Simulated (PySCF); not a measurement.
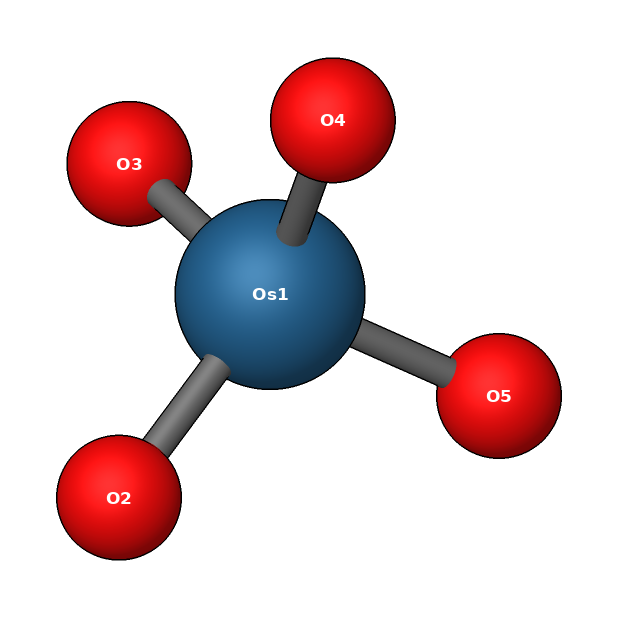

The questions are on atomic polar tensor charges. Charge 0, singlet. Computed geometry: PBE0/def2-SVP with core potentials optimisation. Method: RKS-based PBE0, Os def2-SVP with ECP60, O def2-SVP; scalar-relativistic core potentials; density fitting (PySCF 2.14.0).

List the atomic polar tensor charges.

```
atom  value (e)
 Os1       2.16
  O2      −0.54
  O3      −0.54
  O4      −0.54
  O5      −0.54
```

The search tried a few shapes and spins; others may lie lower.

Time and hardware: the PySCF run behind this (5 atoms in its input) took 9.1 s of wall time on 4 threads (processor not recorded).
